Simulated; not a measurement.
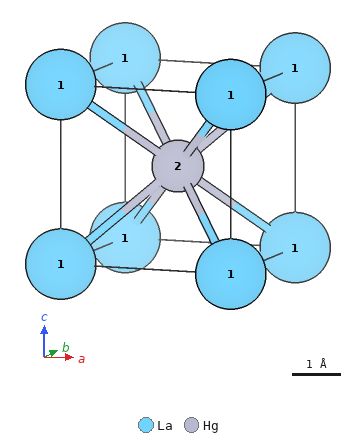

The structure as given in the input (ball-and-stick view of the cell of the calculation, seen slightly off an axis; atoms are numbered from 1 in the order of the input).

Band-structure calculation of LaHg

System: LaHg (Pm-3m, 2 atoms in the cell).
Method: DFT PBE, spin-orbit coupling, plane waves, PAW.

It belongs to a series of runs on one base structure; here: spin-orbit coupling: bands, spin texture, Fermi surface. Figures and captions count atoms from 1; the log counts them from 0 in places.

The input:
```yaml
crystal:
  lattice:
    - [3.8369977981, 0.0, 0.0]
    - [0.0, 3.8369977981, 0.0]
    - [0.0, 0.0, 3.8369977981]
  atoms:
    - { symbol: La, position: [0.0, 0.0, 0.0] }
    - { symbol: Hg, position: [0.5, 0.5, 0.5] }
basis:
  ecutwfc: 420
  ecutrho_ratio: 4
kpoints:
  mp_grid: { grid: [8, 8, 8] }
  band_path:
    path:
      - [[0.0, 0.0, 0.0], [0.0, 0.5, 0.0], [0.5, 0.5, 0.0], [0.0, 0.0, 0.0], [0.5, 0.5, 0.5], [0.0, 0.5, 0.0]]
      - [[0.5, 0.5, 0.5], [0.5, 0.5, 0.0]]
    npoints: 10
hamiltonian:
  xc: pbe
scf:
  occupations: { method: gaussian, width: 0.05 }
output:
  forces: true
  stress: true
  eigenvalues: true
  populations: true
  hubbard: { sites: [{ species: La, l: f }] }
  eigenstates:
    nscf_kmesh: { grid: [14, 14, 14] }
    de_dk: true
    e_range: [-2.5, 2.5]
  write_density: true
  write_potential: true
  elf: true
  volumetric_format: npy
magnetization:
  noncollinear: true
  spin_orbit: true
```

Machine: 4 threads of AMD EPYC (Zen 5), 32 GiB of memory available, shared host.

Run as:
```bash
dft run input.yaml --threads 4 --pin off --max-ram 9216MiB --backend cpu --events-out ev --progress --plain --runs-dir out
```

The program's output:
```
La: projections on atomic orbitals take those of the free atom [Kr 4d10] 4f0 5s2 5p6 5d1 6s2, of charge +0.00 (hamiltonian.pseudopotentials.projection_atoms); the dataset's partial waves leave at most 8.5e-6 of an orbital's norm unspanned inside its sphere
Engine: dft, x86_64-unknown-linux-gnu
Pseudopotentials: kind: paw_fr
Pseudopotential: La, paw_fr, valence charge 11, recommended cutoff 420 eV (normal), La.paw#standard-fr
Pseudopotential: Hg, paw_fr, valence charge 20, recommended cutoff 420 eV (normal), Hg.paw#standard-fr
Functional definition: PBE
  parameter kappa = 0.804
  parameter beta = 0.06672455060314922
  exchange = pbe_x(kappa = kappa, mu = beta*pi^2/3)
  correlation = pbe_c(beta = beta)
non-collinear run that drives no moment, with spin-orbit: no starting moment large enough to seed its density (crystal.atoms[].spin), no starting occupations that ask for one, no magnetisation constraint and no magnetic field, so the semilocal B_xc is pinned to zero
Crystal: 2 atoms, lattice volume = 56.490 Å³
Basis set: ecut = 420 eV, 1141 PW (Γ), exchange–correlation on 54×54×54 points (8 copies of the dense FFT grid, shifted against one another)
Bands: 40, of which v1, the nominal top of the filled ones, is band 31 counted from 1 (30 counted from 0)
Symmetry: 48 space group operations + 48 with time reversal
Magnetic group: BNS 221.93 (UNI 1595), of the structure as read, at distance tolerance 3.8e-5 Å
k-points: 35 of 512
Projection manifold: j_resolved (fully-relativistic pseudo-atomic orbitals)
Non-local potential: La, projectors of the file, l = 0: 3, l = 1: 4, l = 2: 4, l = 3: 6
Non-local potential: Hg, projectors of the file, l = 0: 3, l = 1: 4, l = 2: 4, l = 3: 2
PAW form: soft (Blöchl's): semilocal exchange-correlation on the pseudo side does not see the compensation charge
PAW one-centre angular grid: La, 590 points (default); XC on 64 Gauss nodes
PAW one-centre angular grid: Hg, 590 points (default); XC on 64 Gauss nodes
Initial density: superposition of atomic densities (chi_scale 0.1, normalization cell, long waves kept (reshape's long-wave potential 0.00 eV rms))
Initial wavefunctions: pseudopotential atomic-orbital guess
Functional: x = pbe(κ = 0.804, μ = 0.2195149727645171), c = pbe(β = 0.06672455060314922)
SCF iter   1: F=—  HF=-20113.738260 eV  |F-HF|=—  |Δ(HF+E_count)|=         —  Δρ=1.17e-1  dr2=1.58e1  dr2_m=0.00e0 (ungated)  ethr=3.10e-3  |M|=0.00e0 ∫|m|=0.00e0 μB  |m|>n=0.0e0 m-floor=0.0e0 τ_xc=0.0e0  β_m=0.30  ⟨swp⟩=5.1  Hψ=3124  notcnv=0
preconditioner: auto → Kerker (q_TF=auto, 2.469 Å⁻¹)  [metal: Δε(μ)=0.024 eV  Ē_g=7.730 eV  σ=0.050 eV  W_gap=0.27  n_scr=18 (ndim 8)  ℏωp=22.6 eV  f_vac=0.000  D(μ)=3.78/eV (n_scr^D=32)]
spin=Noncollinear: Kerker preconditioning applied to the charge; magnetization (m_x, m_y, m_z) channels mix plain (no charge-response kernel on spin).
SCF iter   2: F=—  HF=-20111.465721 eV  |F-HF|=—  |Δ(HF+E_count)|=    2.27e0  Δρ=5.26e-2  dr2=3.54e0  dr2_m=0.00e0 (ungated)  ethr=3.10e-3  |M|=0.00e0 ∫|m|=0.00e0 μB  |m|>n=0.0e0 m-floor=0.0e0 τ_xc=0.0e0  β_m=0.41  ⟨swp⟩=4.5  Hψ=1676  notcnv=0  defer=62
SCF iter   3: F=—  HF=-20110.667729 eV  |F-HF|=—  |Δ(HF+E_count)|=   7.98e-1  Δρ=1.88e-2  dr2=4.54e-1  dr2_m=0.00e0 (ungated)  ethr=3.10e-3  |M|=0.00e0 ∫|m|=0.00e0 μB  |m|>n=0.0e0 m-floor=0.0e0 τ_xc=0.0e0  β_m=0.49  ⟨swp⟩=3.6  Hψ=1356  notcnv=0  defer=94
SCF iter   4: F=—  HF=-20110.554695 eV  |F-HF|=—  |Δ(HF+E_count)|=   1.13e-1  Δρ=8.50e-3  dr2=3.83e-2  dr2_m=0.00e0 (ungated)  ethr=1.46e-3  |M|=0.00e0 ∫|m|=0.00e0 μB  |m|>n=0.0e0 m-floor=0.0e0 τ_xc=0.0e0  β_m=0.68  ⟨swp⟩=3.4  Hψ=1273  notcnv=0  defer=106
SCF iter   5: F=—  HF=-20110.551075 eV  |F-HF|=—  |Δ(HF+E_count)|=   3.62e-3  Δρ=2.24e-3  dr2=2.76e-3  dr2_m=0.00e0 (ungated)  ethr=1.24e-4  |M|=0.00e0 ∫|m|=0.00e0 μB  |m|>n=0.0e0 m-floor=0.0e0 τ_xc=0.0e0  β_m=0.84  ⟨swp⟩=3.5  Hψ=1405  notcnv=0  defer=108
SCF iter   6: F=—  HF=-20110.551036 eV  |F-HF|=—  |Δ(HF+E_count)|=   3.99e-5  Δρ=5.40e-4  dr2=1.71e-4  dr2_m=0.00e0 (ungated)  ethr=8.89e-6  |M|=0.00e0 ∫|m|=0.00e0 μB  |m|>n=0.0e0 m-floor=0.0e0 τ_xc=0.0e0  β_m=0.92  ⟨swp⟩=2.1  Hψ=1204  notcnv=0  defer=106
SCF iter   7: F=—  HF=-20110.551060 eV  |F-HF|=—  |Δ(HF+E_count)|=   2.45e-5  Δρ=1.42e-4  dr2=1.14e-5  dr2_m=0.00e0 (ungated)  ethr=5.51e-7  |M|=0.00e0 ∫|m|=0.00e0 μB  |m|>n=0.0e0 m-floor=0.0e0 τ_xc=0.0e0  β_m=0.96  ⟨swp⟩=2.1  Hψ=1139  notcnv=0  defer=104
SCF iter   8: F=—  HF=-20110.551053 eV  |F-HF|=—  |Δ(HF+E_count)|=   6.80e-6  Δρ=4.24e-5  dr2=9.51e-7  dr2_m=0.00e0 (ungated)  ethr=3.66e-8  |M|=0.00e0 ∫|m|=0.00e0 μB  |m|>n=0.0e0 m-floor=0.0e0 τ_xc=0.0e0  β_m=0.98  ⟨swp⟩=2.5  Hψ=1176  notcnv=0  defer=104
SCF iter   9: F=—  HF=-20110.551062 eV  |F-HF|=—  |Δ(HF+E_count)|=   8.89e-6  Δρ=1.20e-5  dr2=1.01e-7  dr2_m=0.00e0 (ungated)  ethr=3.07e-9  |M|=0.00e0 ∫|m|=0.00e0 μB  |m|>n=0.0e0 m-floor=0.0e0 τ_xc=0.0e0  β_m=0.99  ⟨swp⟩=2.0  Hψ=1053  notcnv=0  defer=104
SCF iter  10: F=—  HF=-20110.551062 eV  |F-HF|=—  |Δ(HF+E_count)|=   3.08e-8  Δρ=2.06e-6  dr2=3.54e-9  dr2_m=0.00e0 (ungated)  ethr=3.26e-10  |M|=0.00e0 ∫|m|=0.00e0 μB  |m|>n=0.0e0 m-floor=0.0e0 τ_xc=0.0e0  β_m=1.00  ⟨swp⟩=2.0  Hψ=1135  notcnv=0  defer=104
SCF iter  11: F=—  HF=-20110.551062 eV  |F-HF|=—  |Δ(HF+E_count)|=  5.31e-10  Δρ=1.91e-7  dr2=1.79e-11  dr2_m=0.00e0 (ungated)  ethr=1.14e-11  |M|=0.00e0 ∫|m|=0.00e0 μB  |m|>n=0.0e0 m-floor=0.0e0 τ_xc=0.0e0  β_m=1.00  ⟨swp⟩=2.0  Hψ=1098  notcnv=0  defer=104
SCF iter  12: F=-20110.551062 eV  HF=-20110.551062 eV  |F-HF|=3.64e-12  |Δ(HF+E_count)|=    0.00e0  Δρ=3.94e-8  dr2=7.82e-13  dr2_m=0.00e0 (ungated)  ethr=1.00e-12  |M|=0.00e0 ∫|m|=0.00e0 μB  |m|>n=0.0e0 m-floor=0.0e0 τ_xc=0.0e0  ⟨swp⟩=15.4  Hψ=4440  notcnv=0
SCF 1 converged in 12 iterations: F = -20110.551062 eV  dr2 = 7.82e-13
  greatest PAW one-centre occupation: 1.000 electrons in one spin orbital (limit 2), on the Hg atom at site 1 (counted from 0), in its partial waves of l = 0
```

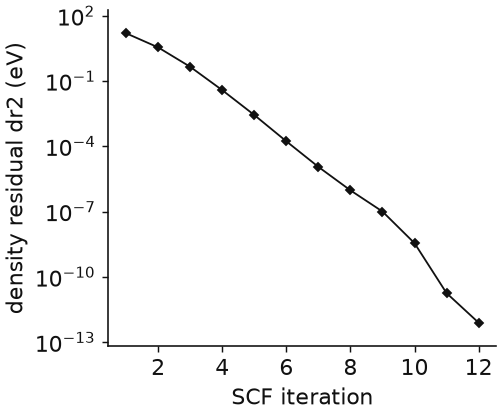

Convergence of the self-consistent field: density residual dr2 against the SCF iteration. The residual falls at every step.

```
NSCF: frozen V_eff on 62 k-points
NSCF: frozen V_eff on 120 k-points
SCF converged after 12 iterations
Magnetization: |M| = 0.0000 μB,  M = (+0.0000, +0.0000, +0.0000) μB
Absolute magnetization: 0.0000 μB (∫|m|)
  site 0: m = (+0.0000, +0.0000, +0.0000) μB, |m| = 0.0000 μB  (R = 1.37 Å)
  site 1: m = (+0.0000, +0.0000, +0.0000) μB, |m| = 0.0000 μB  (R = 1.37 Å)
Free energy (F): -20110.551062 eV
Harris-Foulkes:  -20110.551062 eV  (|F-HF|=3.64e-12)
Internal energy: -20110.544791 eV  (E = F + TS)
E sigma→0 (E₀):  -20110.547927 eV
Entropy (-TS):   -0.006271 eV (-3.136 meV/atom)
Fermi energy:    13.957871 eV
--- Per-component energies (eV) ---
  E_band       = -440.039194
  E_kinetic    = 797.685618
  E_local      = -3253.478254  (includes V_loc(G=0)·N_el)
  E_nonlocal   = 149.918494
  E_hartree    = 1387.524573
  E_xc         = -361.752194
  E_vxc        = -412.555375  (∫ρ·V_xc dr)
  E_paw        = -15394.560016  (= ΣΔE_a)
  E_vpaw       = -496.659658  (= ΣTr[D̂ρ^β])
  E_aug_tail   = 0.000867  (compensation charges beyond the density's cutoff)
  E_ewald      = -3435.883879
  E_smearing   = -0.006271  (= −TS)
  E_closure    = -0.000000  (closes the sum)
  Σ components = -20110.551062   (vs F -20110.551062, Δ=0.00e0)
--- Forces (eV/Å), atoms counted from 1 ---
  atom   1  La     0.00000000     0.00000000     0.00000000
  atom   2  Hg    -0.00000000     0.00000000     0.00000000
  max |Σ_I F_I| component: 8.68e-30 eV/Å
--- Stress (GPa, compression-positive) ---
        3.039847      -0.000000       0.000000
       -0.000000       3.039847       0.000000
        0.000000       0.000000       3.039847
  P = ⅓ Tr σ = 3.0398 GPa (30.398 kbar)
--- Band table (eV; the first three rows and the last of 35) ---
  k-point 0: bands = ["-101.1735", "-101.1735", "-63.2336", "-63.2336", "-44.9393", "-44.9393", "-44.9393", "-44.9393", "-19.1223", "-19.1223", "-4.3203", "-4.3203", "-1.8290", "-1.8290", "-1.8290", "-1.8290", "5.5466", "5.5466", "5.5466", "5.5466", "6.9334", "6.9334", "7.2380", "7.2380", "7.2380", "7.2380", "7.5390", "7.5390", "13.9187", "13.9187", "13.9187", "13.9187", "15.3302", "15.3302", "15.3535", "15.3535", "15.3535", "15.3535", "15.4421", "15.4421"]
  k-point 1: bands = ["-101.1735", "-101.1735", "-63.2336", "-63.2336", "-44.9395", "-44.9395", "-44.9392", "-44.9392", "-19.1144", "-19.1144", "-4.3459", "-4.3459", "-1.9136", "-1.9136", "-1.8224", "-1.8224", "5.5551", "5.5551", "5.5816", "5.5816", "7.1747", "7.1747", "7.2519", "7.2519", "7.2818", "7.2818", "7.5405", "7.5405", "13.8953", "13.8953", "13.9576", "13.9576", "15.2123", "15.2123", "15.3068", "15.3068", "15.3514", "15.3514", "15.4518", "15.4518"]
  k-point 2: bands = ["-101.1735", "-101.1735", "-63.2336", "-63.2336", "-44.9400", "-44.9400", "-44.9392", "-44.9392", "-19.0952", "-19.0952", "-4.4139", "-4.4139", "-2.0964", "-2.0964", "-1.8064", "-1.8064", "5.5758", "5.5758", "5.6587", "5.6587", "7.2866", "7.2866", "7.3618", "7.3618", "7.5454", "7.5454", "7.8702", "7.8702", "13.4171", "13.4171", "13.8364", "13.8364", "15.1167", "15.1167", "15.1873", "15.1873", "15.3137", "15.3137", "15.4789", "15.4789"]
  k-point 34: bands = ["-101.1734", "-101.1734", "-63.2339", "-63.2339", "-44.9411", "-44.9411", "-44.9411", "-44.9411", "-18.9693", "-18.9693", "-4.7109", "-4.7109", "-2.3928", "-2.3928", "-2.3928", "-2.3928", "5.8254", "5.8254", "5.8254", "5.8254", "7.4135", "7.4135", "7.7792", "7.7792", "7.7792", "7.7792", "11.2461", "11.2461", "11.3523", "11.3523", "11.9343", "11.9343", "11.9343", "11.9343", "15.4718", "15.4718", "15.4718", "15.4718", "15.6612", "15.6612"]
--- Löwdin populations: 2 sites ---
  site symbol       q [e]
     0     La     11.5829
     1     Hg     19.0724
  spilling = 0.011118 (of n_electrons = 31.000000)
--- Occupation matrices: 1 shell (Löwdin-built; ε = 2.00e-2, provisional) ---
  La0 f_4F: site group Oh (m-3m)
  La0 f_4F spinor Tr n = 0.1966  λ = 0.007 0.007 0.007 0.007 0.008 0.008 0.015 0.015 0.020 0.020 0.020 0.020 0.022 0.022  [14× z3 0.14 (T1u 0.43) G3/2u(0.57)]
  Tr n, λ and their labels are of the run-group-symmetrised matrices; stabiliser: 96 of 96 elements of G0×{1,Θ} (closed), max defect 8.7e-17 at τ = 4.2e-3
--- Fermi surface from the table of eigenstates, both spin states counted (twice the sheets' area in a run without spin) ---
  How far the three rows differ hints at the mesh's error and does not bound it.
  reading                E - E_F (eV)   area (Å⁻²)  resistivity times mean free path along x, y, z (Ω·m²), under one mean free path over the surface
  by tetrahedra               -0.0010       26.953  1.1343e-15  1.1343e-15  1.1343e-15
  by the states' slopes  not read: the table lacks a row of a band that the level cuts (widen output.eigenstates.e_range, raise output.eigenstates.top_band)
  on every second point       -0.0003       28.046  1.0901e-15  1.0901e-15  1.0901e-15
```

File populations.tsv:
```
# site	symbol	l	j	q
# orbitals = lowdin
# n_electrons = 31.000000
# spilling = 0.011118
# projection_atom_La: [Kr 4d10] 4f0 5s2 5p6 5d1 6s2
0	La	0_5S	0.5	1.953292
0	La	0_6S	0.5	0.848458
0	La	1_5P	0.5	1.988617
0	La	1_5P	1.5	3.969108
0	La	2_5D	1.5	0.988549
0	La	2_5D	2.5	1.638299
0	La	3_4F	2.5	0.077352
0	La	3_4F	3.5	0.119218
1	Hg	0_5S	0.5	1.973212
1	Hg	0_6S	0.5	1.270478
1	Hg	1_5P	0.5	1.998028
1	Hg	1_5P	1.5	3.992929
1	Hg	2_5D	1.5	3.953426
1	Hg	2_5D	2.5	5.884373
```

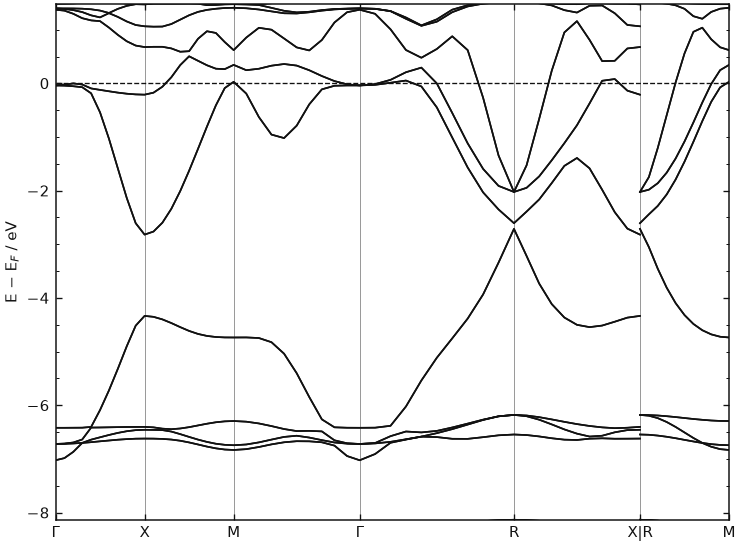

Band structure along Γ–X–M–Γ–R–X|R–M, with energies from the Fermi level. Bands cross the Fermi level: a metal at this level of theory.

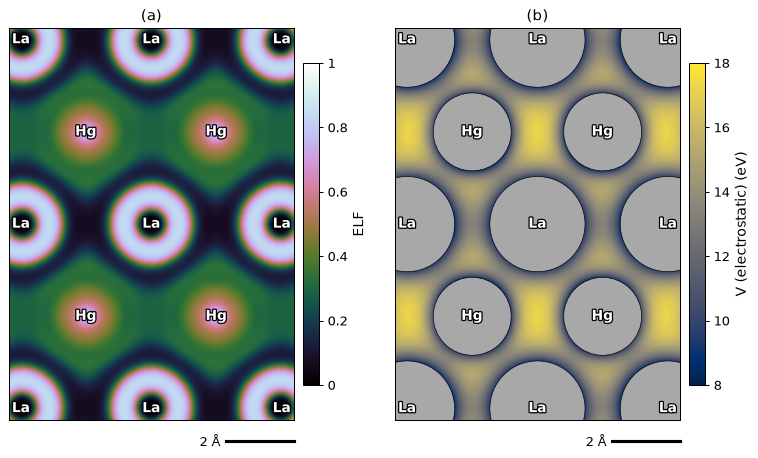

(a) electron localisation function; (b) electrostatic potential energy of an electron on the (011̄) plane of the conventional cell. Grey discs, where drawn, cover atomic cores. The section cuts through La and Hg sites. La–Hg (3.32 Å): the ELF is about 0.15 at the midpoint; no shared electron pair. The strong features right at La and Hg lie inside the PAW spheres (semicore, d or f shells) and say nothing about bonding. Outside the cores the potential energy rises away from the atoms and is highest about 1.9 Å from the nearest atoms; outside the discs it spans about 8 eV, and its zero is arbitrary. In a PAW calculation such maps are meaningful between the atoms, not at the nuclei.

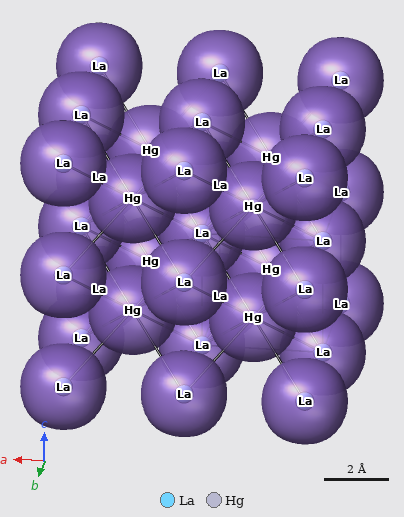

Isosurface of the valence electron density at 0.2 e/Å³ (purple), seen at an oblique angle. Sticks mark near contacts. The outline is the cell set on symmetry axes. At this value the density breaks into separate islands; it holds about 85 % of the electrons treated as valence (semicore included). It is pinched off along the La–Hg (3.32 Å) contacts. On the grid the lowest density along these lines, outside the cores, is 0.15 e/Å³ (La–Hg, 3.32 Å).

Results in brief:

- outcome: converged
- space group (tolerance 0.01 Å): Pm-3m (221)
- electrons treated: 31
- free energy: −20110.5511 eV
- Fermi energy: 13.958 eV
- gap on the k-point mesh: none (metallic)
- net moment of the cell: 0.00 μB
- integrated absolute moment: 0.00 μB
- pressure: 3.04 GPa
- largest force (length of the vector): under 0.001 eV/Å
- wall time: 7.8 s (CPU time 30 s)
- peak memory: 0.77 GiB
